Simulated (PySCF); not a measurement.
## C₅H₁₀: NMR shielding calculation

C₅H₁₀ (2-methyl-2-butene), SMILES CC=C(C)C, computed with GIAO PBE0/pcSseg-2 NMR shielding, non-relativistic, gas phase (PySCF 2.14.0).

The geometry comes from this level: PBE0-D3(BJ)/def2-SVP. Figures and captions count atoms from 1; the log counts them from 0 in places.

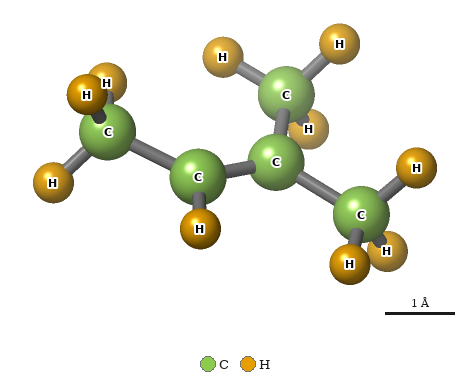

*The structure (ball-and-stick view, seen at a tilt).*

Bond lengths as drawn: C–C 1.34 to 1.50 Å and C–H 1.10 Å.

Input
```
{"job": {"kind": "nmr", "xc": "PBE0", "basis": "pcSseg-2", "pop": false}, "charge": 0, "multiplicity": 1}
C      1.974883    -0.524834    -0.544012
C      0.746563     0.317154    -0.650155
C     -0.404678     0.198479     0.031365
C     -0.676144    -0.855229     1.063822
C     -1.540596     1.150982    -0.204936
H      2.253089    -0.942817    -1.526117
H      1.864227    -1.364760     0.155260
H      2.837192     0.076712    -0.208651
H      0.807030     1.138066    -1.376286
H     -1.554009    -1.459967     0.778360
H     -0.921627    -0.393224     2.035454
H      0.167989    -1.538646     1.220637
H     -1.304687     1.886093    -0.987445
H     -2.455474     0.610920    -0.504386
H     -1.793891     1.701753     0.717710
```

The first line tells a small driver script what to run in PySCF; the rest is the geometry in Å.

Machine: 1 CPU thread, shared host.

Run as:
```bash
OMP_NUM_THREADS=1 python <driver script> task.json out
```

Log
```
coarse grid: 11632 points
cycle   1  E = -196.3119373815  dE =  2.636e-01  |g| = 4.172e-01  |ddm| = 2.391e+00
cycle   2  E = -196.3041825404  dE =  7.755e-03  |g| = 4.536e-01  |ddm| = 7.224e-01
cycle   3  E = -196.3600843036  dE = -5.590e-02  |g| = 2.855e-02  |ddm| = 3.805e-01
cycle   4  E = -196.3602239654  dE = -1.397e-04  |g| = 1.602e-02  |ddm| = 3.682e-02
cycle   5  E = -196.3602832559  dE = -5.929e-05  |g| = 3.554e-03  |ddm| = 1.356e-02
cycle   6  E = -196.3602860049  dE = -2.749e-06  |g| = 5.441e-04  |ddm| = 2.539e-03
final grid: 109760 points
cycle   7  E = -196.3628751258  dE = -9.983e-05  |g| = 7.767e-03  |ddm| = 7.376e-02
cycle   8  E = -196.3628701910  dE =  4.935e-06  |g| = 8.871e-03  |ddm| = 1.318e-02
cycle   9  E = -196.3628907083  dE = -2.052e-05  |g| = 1.101e-03  |ddm| = 6.966e-03
cycle  10  E = -196.3628909643  dE = -2.560e-07  |g| = 4.244e-04  |ddm| = 1.030e-03
cycle  11  E = -196.3628910083  dE = -4.399e-08  |g| = 7.483e-05  |ddm| = 3.414e-04
cycle  12  E = -196.3628910096  dE = -1.297e-09  |g| = 2.235e-05  |ddm| = 7.477e-05
cycle  13  E = -196.3628910097  dE = -1.166e-10  |g| = 1.837e-06  |ddm| = 1.758e-05
```

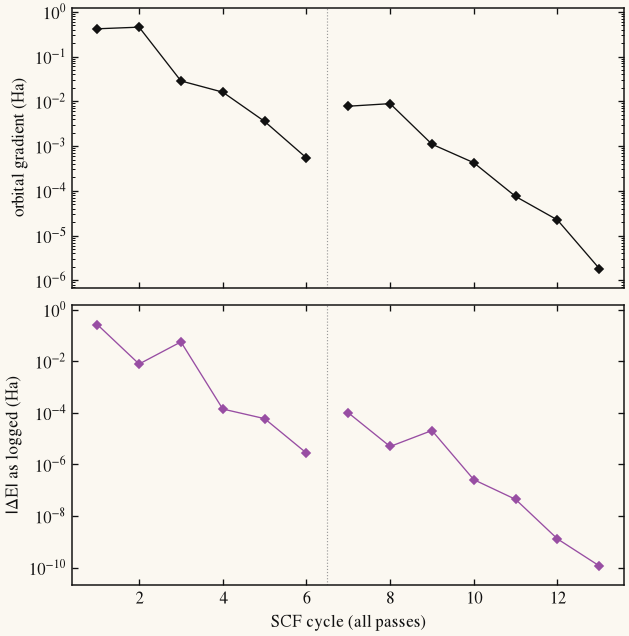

*Convergence of the self-consistent field: orbital gradient and size of the energy change against the SCF cycle. The dotted line marks the change from a coarse to the final integration grid.*

The first 6 cycles use a coarse grid, the final grid takes over at cycle 7, and the field converges after 13 cycles in all.

```
converged SCF energy = -196.3628910097

GIAO shielding tensors (ppm)
atom      isotropic    diamagn.    paramagn.     s11        s22        s33       span
  0 C      167.813     239.154     -71.342    152.177    168.228    183.033     30.855
  1 C       52.476     257.188    -204.712    -50.850     71.715    136.562    187.411
  2 C       39.375     257.573    -218.198    -78.436     40.938    155.625    234.061
  3 C      165.453     240.674     -75.222    147.701    165.718    182.938     35.237
  4 C      155.038     239.765     -84.727    133.875    145.444    185.797     51.922
  5 H       29.706      28.478       1.228     25.758     27.344     36.016     10.258
  6 H       29.174      30.416      -1.242     24.703     30.269     32.550      7.847
  7 H       29.705      28.519       1.186     25.775     27.256     36.084     10.309
  8 H       25.721      34.010      -8.289     22.978     24.633     29.551      6.574
  9 H       29.894      29.658       0.236     26.242     27.735     35.706      9.464
 10 H       29.890      29.615       0.275     26.260     27.739     35.671      9.411
 11 H       28.841      30.773      -1.932     23.972     29.541     33.010      9.039
 12 H       29.456      29.835      -0.379     25.813     28.672     33.882      8.070
 13 H       29.532      29.154       0.378     26.230     27.729     34.637      8.407
 14 H       29.497      29.155       0.342     26.279     27.554     34.657      8.379
```

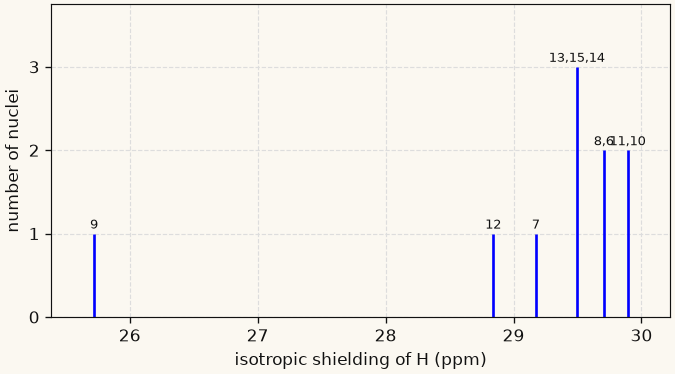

*Isotropic shieldings of the hydrogen nuclei in this fixed geometry, labelled by atom number; shielding grows to the right, so chemical shift grows to the left.*

The least shielded is H9 (25.7 ppm), the most shielded H10 (29.9 ppm).

Results in brief

| quantity | value |
| --- | --- |
| outcome | converged |
| total energy | −196.362891 hartree |
| HOMO | −6.59 eV |
| LUMO | 0.63 eV |
| dipole moment | 0.21 D |
| isotropic shielding, C | 39.4 to 167.8 ppm |
| isotropic shielding, H | 25.7 to 29.9 ppm |
| wall time | 42 s |
| peak memory | 1.2 GiB |

Hardware used: one thread of Arm Neoverse V1. The machine was shared with other jobs.
